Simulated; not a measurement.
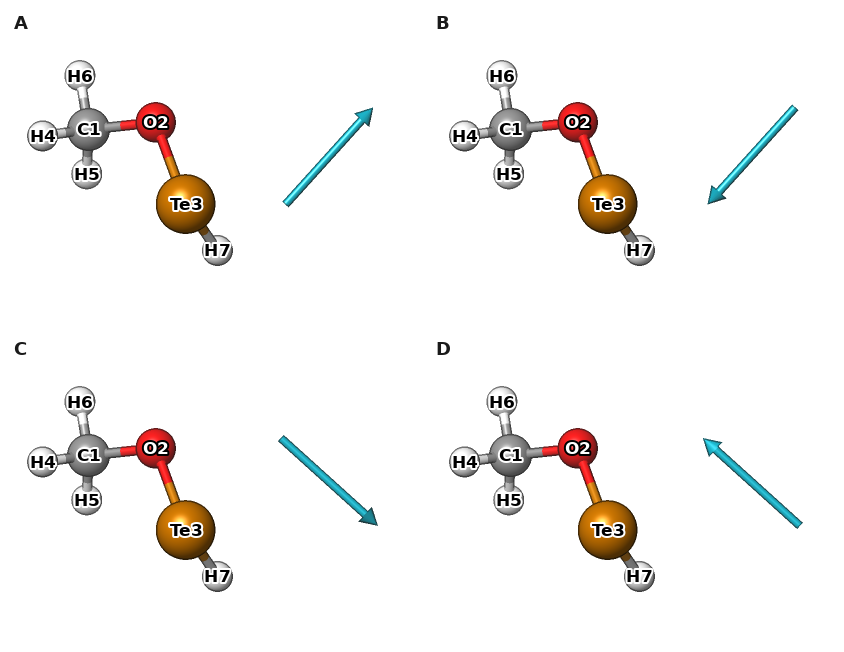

The same molecule four times, each with an arrow. Geometry: atoms displaced at random (about 0.07 Å) from a stationary point of GFN2-xTB. Level of theory: RHF-CCSD(T), frozen core with filled d shells/def2-TZVPP, core potentials on Te.

Which arrow points along the dipole moment, from the negative to the positive end?

Answer. B. The dipole moment is 1.48 D; it points from the side of O2 to the side of H4, H5 (the outermost atoms at the two ends).

Run time: the run behind this (7 atoms in its input) needed 1.8 min of wall time on 4 threads (processor not recorded). The program was a development build.
